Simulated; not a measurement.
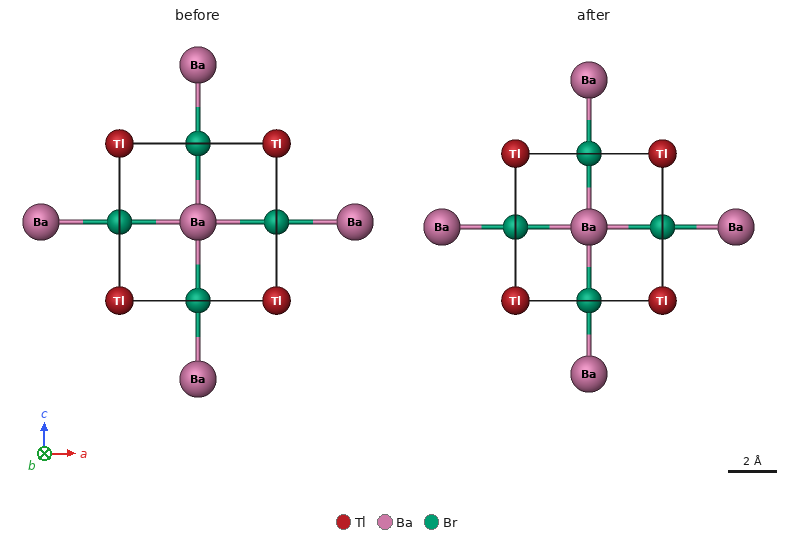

The structure of a crystal of BaTlBr₃ (built on the cubic perovskite type) before (left) and after (right) a relaxation, at one scale.

The picture is a ball-and-stick view of the cell of the calculation, seen along the b axis.

Method: DFT, PBEsol, plane waves, PAW. Settings: plane-wave cutoff 420 eV; k-point mesh 4 × 4 × 4; occupations fermi dirac; smearing width 0.03 eV; no spin polarisation; cell and atoms relaxed; force threshold 0.01 eV/Å; at most 120 steps.

### What changed between the two?

After 4 accepted moves (5 points after the start) the energy has fallen by 80.2 meV per atom. All forces vanish by symmetry, so only the cell relaxes. Pressure: −2.08 GPa at the start and −0.01 GPa at the end. At 1 point the geometry stayed and the basis and grid were re-selected for the new cell (energy shift of 0.6 meV per atom at most each time). No atom moves by more than 0.005 Å relative to the cell. The volume changes by −18.0 %, with a = b = c 6.567 → 6.147 Å (−6.4 %). Some distances before and after: Ba–Br 3.284 → 3.074 Å. The space group stays Pm-3m (No. 221).

The PBEsol relaxation behind this (5 atoms in its input) took 31 s of wall time on 2 threads of AMD EPYC (Zen 3), with a peak memory of 0.56 GiB. Launch command: `dft run input.yaml --threads 2 --pin off --max-ram 2211MiB --backend cpu --events-out ev --progress --plain --runs-dir out`. The host was shared, and the program was a development build.
